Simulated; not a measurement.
BN$_{2}$H$_{6}$F: several calculations on one system

**1. Relaxation**

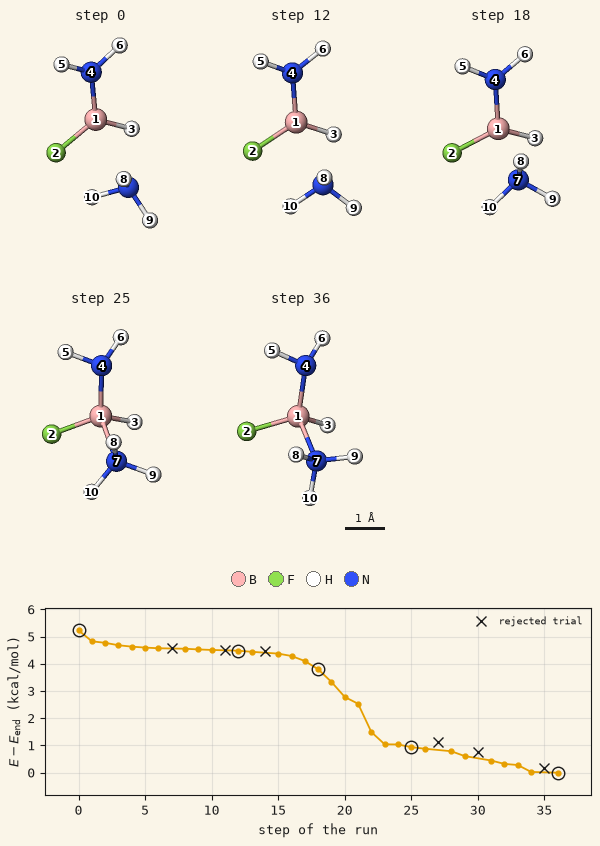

Frames of a relaxation of BN2H6F, marked on the history of the run. The picture is a ball-and-stick view, seen from a free direction.

The run was meant to prepare an end point of a later path (reaction) calculation, from a guessed geometry; whether the relaxed structure still is that end point isn't judged here.

These are results of RKS r2SCANh-D4/def2-SVP, not measurements.

Input file:
```yaml
crystal:
  periodic: [false, false, false]
  atoms:
    - { symbol: B, position_ang: [-0.092693, -0.292714, -0.168179] }
    - { symbol: F, position_ang: [-0.13148, -0.564457, 1.1402] }
    - { symbol: H, position_ang: [0.97136, -0.111425, -0.7026] }
    - { symbol: "N", position_ang: [-1.280173, -0.381311, -0.898678] }
    - { symbol: H, position_ang: [-2.179655, -0.515022, -0.456647] }
    - { symbol: H, position_ang: [-1.324979, -0.187499, -1.887317] }
    - { symbol: "N", position_ang: [-0.168936, 2.226609, 0.930448] }
    - { symbol: H, position_ang: [-1.045834, 2.737312, 1.010501] }
    - { symbol: H, position_ang: [0.564591, 2.8767, 1.207711] }
    - { symbol: H, position_ang: [-0.194902, 1.494406, 1.662562] }
basis:
  gaussian: { orbitals: def2-SVP }
hamiltonian:
  xc: r2scanh
  dispersion: d4
relax:
  f_tol: 0.03
  max_steps: 50
```

Run as
```bash
dft run input.yaml --threads 2 --pin off --max-ram 3072MiB --backend cpu --events-out ev --progress --plain --runs-dir out
```

What happens along the run?

The atom that moves furthest after the best rigid fit is H9 (1.22 Å). Largest moves by element: H 1.22 Å, N 0.62 Å, B 0.57 Å, F 0.31 Å. Among the contacts that change: B1–N7 2.750 → 1.701 Å, B1–N4 1.397 → 1.479 Å, B1–F2 1.337 → 1.401 Å, B1–H3 1.204 → 1.230 Å. New bonds form, among them: B1–N7 (2.75 → 1.70 Å). Bond angles that change, for instance: B1–N4–H5 122.4° → 112.9°, B1–N4–H6 122.6° → 114.2°, H5–N4–H6 114.5° → 107.6°. The energy falls by 5.23 kcal/mol in 30 accepted moves (36 points after the start). Largest force component: 0.62 eV/Å at the start, 0.014 eV/Å at the end. The line search rejected the trial steps at points 7, 11, 14, 27, 30, 35 of the run, counted from 0. The run took 92 s on 2 threads of Arm Neoverse V1, with other jobs on the host, peak memory 0.18 GiB. From step 0 to 12: H9 moves most (0.42 Å), energy −0.75 kcal/mol. From step 12 to 18: H8 moves most (0.51 Å), energy −0.68 kcal/mol. From step 18 to 25: N4 moves most (0.31 Å), energy −2.86 kcal/mol. From step 25 to 36: H atoms move most (0.56 Å), energy −0.94 kcal/mol.

```
step  E − E(0), kcal/mol  largest force component, eV/Å      note
   0                0.00                         0.6184          
   1               -0.40                         0.3022          
   2               -0.46                         0.1562          
   3               -0.55                         0.1533          
   4               -0.60                         0.1206          
   5               -0.63                         0.1745          
   6               -0.66                         0.1521          
   7               -0.65                         0.1723  rejected
   8               -0.68                         0.1637          
   9               -0.70                         0.0503          
  10               -0.72                         0.0516          
  11               -0.71                         0.2722  rejected
  13               -0.79                         0.1740          
  14               -0.77                         0.3815  rejected
  15               -0.85                         0.1183          
  17               -1.13                         0.1120          
  18               -1.43                         0.3961          
  20               -2.45                         0.8436          
  21               -2.70                         0.8580          
  22               -3.74                         0.4965          
  24               -4.19                         0.2818          
  25               -4.29                         0.0899          
  26               -4.35                         0.2014          
  28               -4.44                         0.0620          
  29               -4.62                         0.1362          
  31               -4.78                         0.0820          
  32               -4.91                         0.1564          
  33               -4.95                         0.4384          
  35               -5.06                         0.4072  rejected
  36               -5.23                         0.0137
```

**2. Relaxation**

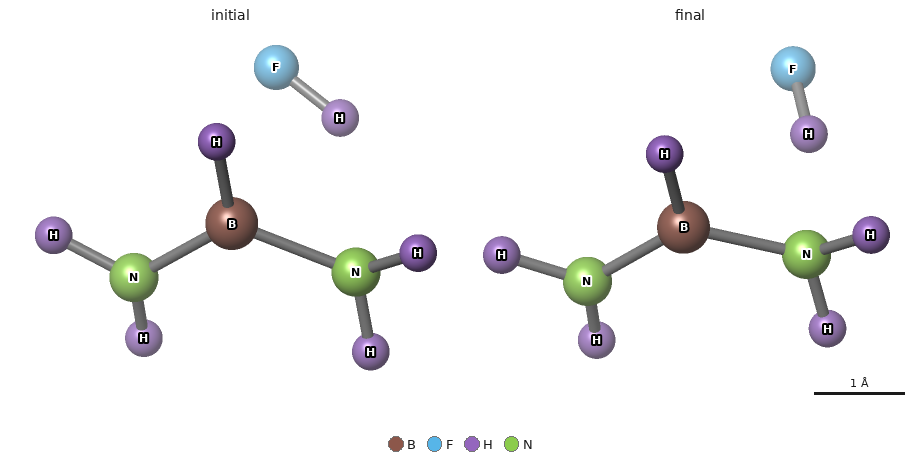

The structure of BN2H6F before (left) and after (right) a relaxation, at one scale.

The picture is a ball-and-stick view, seen at a tilt.

The run was meant to prepare an end point of a later path (reaction) calculation, from a guessed geometry; whether the relaxed structure still is that end point isn't judged here.

Method: RKS r2SCANh-D4/def2-SVP. Settings: no spin polarisation; force threshold 0.03 eV/Å; at most 50 steps.

> What changed between the two?

The F atom moves most after the best rigid fit: 0.66 Å. Largest moves by element: F 0.66 Å, H 0.34 Å, N 0.25 Å, B 0.11 Å. Some distances before and after: B–N 1.492 → 1.440 Å, F–H 0.925 → 0.947 Å, B–N 1.404 → 1.399 Å. The energy falls by 7.05 kcal/mol in 8 geometry steps. Largest force component: 1.9 eV/Å at the start, 0.0074 eV/Å at the end.

Limits of the set-up: the start holds two separate molecules, 2.2 Å apart at their closest, whose relative position is a soft coordinate.

**3. Path**

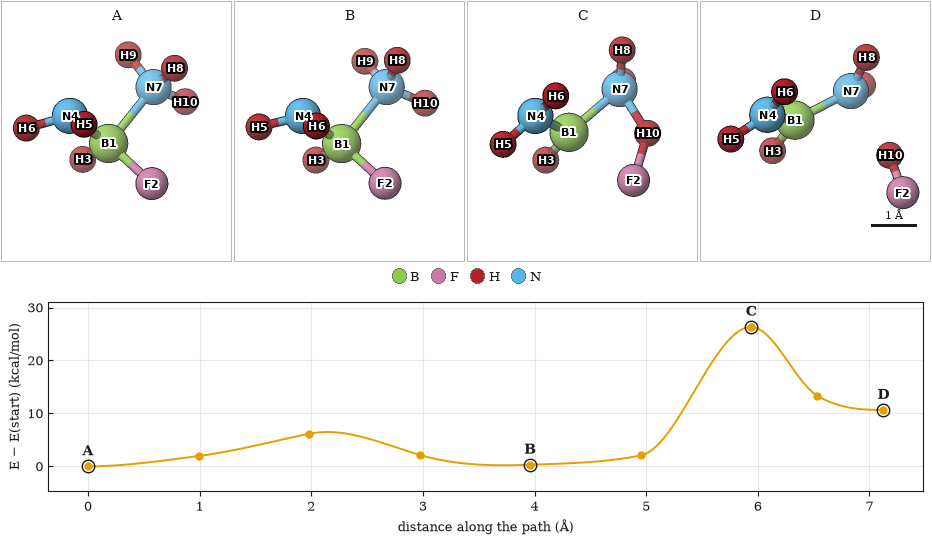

NEB run on BN₂H₆F. Images are numbered from 0 (start) to 8 (end). Frames A to D are images 0, 4, 6, 8. A ball-and-stick model, seen from a free direction.

Computed with an electronic-structure code, RKS r2SCANh-D4/def2-SVP. Set-up: 7 movable images; climbing image; force threshold 0.05 eV/Å; iteration limit 60; starting path through a guess of the saddle point.

### Read off the barrier and say what moves.

The energy climbs by 26.4 kcal/mol to image 6 and then falls by 15.7 kcal/mol, so the end point sits at +10.6 kcal/mol. The profile has 2 maxima (images 2, 6) with a dip at image 4 (+0.3 kcal/mol), so the process runs in steps. The path has more than one stage, and so few images may leave a stage unresolved. Breaking: B1–F2 (1.40 → 1.85 at the top → 2.96 Å), N7–H10 (1.02 → 1.24 at the top → 1.75 Å). Forming: F2–H10 (2.59 → 1.18 at the top → 0.95 Å). The band converged in 37 iterations. The largest component of the band force went from 20 to 0.031 eV/Å. The climbing image converged on the top of the path. Its vibrational analysis gives one imaginary mode (893i cm⁻¹), as a transition state must have.
